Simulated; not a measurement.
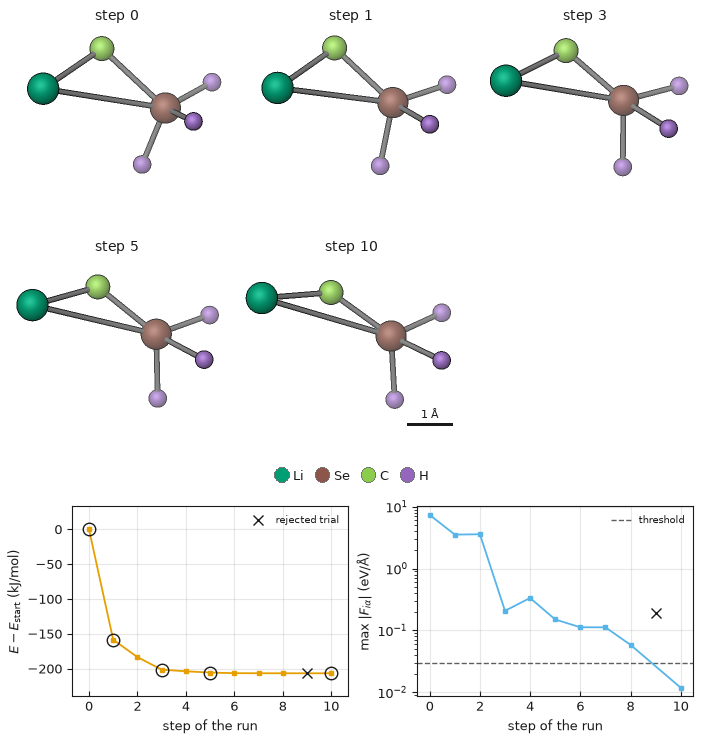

Frames of a relaxation of CH$_{3}$LiSe, marked on the history of the run. A ball-and-stick model, seen at a tilt.

These are results of RKS PBE-D4/def2-SVP, not measurements.

The input:
```yaml
crystal:
  periodic: [false, false, false]
  atoms:
    - {symbol: Li, position_ang: [-0.957619, -2.120221, 0.852121]}
    - {symbol: Se, position_ang: [0.331565, 0.546920, -0.176265]}
    - {symbol: C, position_ang: [-1.315120, -0.521449, -0.346637]}
    - {symbol: H, position_ang: [1.532920, -0.226550, -0.664722]}
    - {symbol: H, position_ang: [0.164990, 1.776439, -1.036868]}
    - {symbol: H, position_ang: [0.550454, 0.982676, 1.252828]}
basis:
  gaussian: {orbitals: def2-SVP}
hamiltonian: {xc: pbe, dispersion: d4}
relax: {f_tol: 0.03, max_steps: 250}
```

Run as
```bash
dft run in.yaml --threads 2 --pin off --events-out ev --progress --plain --max-ram 4352MiB
```

### Describe the path.

After 9 accepted moves (10 points after the start) the energy has fallen by 206.6 kJ/mol. The largest force component goes from 7.4 to 0.012 eV/Å. The line search rejected the trial step at point 9 of the run, counted from 0. The largest move after the best rigid fit is that of Li1, 0.60 Å. Largest moves by element: Li 0.60 Å, H 0.44 Å, C 0.38 Å, Se 0.21 Å. Near-neighbour distances that change, for instance: Se2–C3 1.970 → 1.704 Å, Li1–C3 2.030 → 1.853 Å, Li1–Se2 3.136 → 3.310 Å, Se2–H4 1.510 → 1.625 Å. Bond angles that change, for instance: Li1–C3–Se2 103.2° → 137.0°, H4–Se2–H6 109.8° → 87.7°, H4–Se2–H5 108.7° → 88.7°. From step 0 to 1: Se2 moves most (0.19 Å), energy −158.4 kJ/mol. From step 1 to 3: Li1 moves most (0.21 Å), energy −43.0 kJ/mol. From step 3 to 5: Li1 moves most (0.20 Å), energy −4.19 kJ/mol. From step 5 to 10: Li1 moves most (0.19 Å), energy −1.04 kJ/mol.

Cost: the run behind this (6 atoms in its input) took 7.5 s of wall time on 2 threads of Intel Xeon 6975P-C. The host was shared, and the program was a development build.
